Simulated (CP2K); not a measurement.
Tetrahydrofuran has these distinct C atoms: C1 (bonded to 2 C and 2 H) and C3 (bonded to C, O and 2 H).

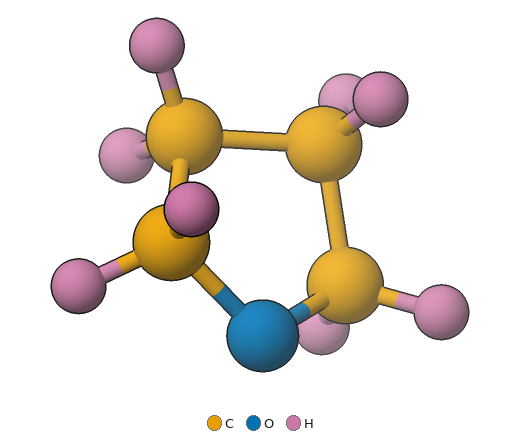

The molecule (carbon orange, oxygen blue, hydrogen pink).

```xyz
13

C    -0.2510    1.0157   -0.2502
C     0.9278    0.3210    0.4485
C     0.7527   -1.1246   -0.0181
O    -0.6719   -1.3310   -0.1643
C    -1.3459   -0.0490   -0.1521
H    -0.5396    1.9639    0.2203
H    -0.0046    1.2170   -1.3028
H     1.9048    0.7397    0.1759
H     0.8185    0.3863    1.5408
H     1.1357   -1.8681    0.6957
H     1.2459   -1.2926   -0.9929
H    -1.9153    0.0460    0.7896
H    -2.0570   -0.0243   -0.9905
```

Their partial C K spectra (CP2K XAS_TDP, all-electron GAPW, PBEh(45%), aug-cc-pVDZ, TDA, GW2X-corrected core level, no relativity) are given in random order, each times the number of alike atoms.

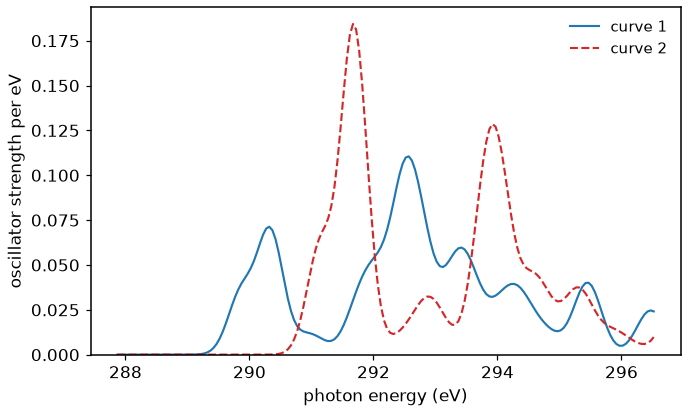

Gaussian full width 0.5 eV, oscillator strength per eV, alike atoms added, rows of zeros left out.

Which curve belongs to which atom?

Curve 1: C1 (bonded to 2 C and 2 H), leading line at 289.87 eV (f = 0.009 an atom), ionisation energy 291.96 eV, term value 2.09 eV. Curve 2: C3 (bonded to C, O and 2 H), leading line at 291.14 eV (f = 0.016 an atom), ionisation energy 293.16 eV, term value 2.02 eV. The leading line of an atom is its first one with 35 % of the strongest within 2.5 eV of its lowest line over the strength cut. A line lies at the core ionisation energy, which rises as an atom loses charge to its neighbours or to a π system, less the term value, which is large for a low π* or σ* orbital with weight on that atom.

Measured cost: 30 s on 4 threads of Intel Xeon Platinum 8223CL at 3.00GHz (Skylake/Cascade Lake), shared host (CP2K, core-level spectrum, PBEh(45%), all-electron, C4H8O, 13 atoms, basis aug-cc-pVDZ).

[Banner, clock and machine lines of the logs are left out without a mark of their own.]

[Logs are printed without paths, hosts, clocks, repeated set-up lines and the standing remarks that a program may print on its own settings, such as how far it seeks lower states.]

[Hosts, paths, dates, database ids (printed as entryN), source tags and the programs' standing remarks are cut or masked in the printed files.]
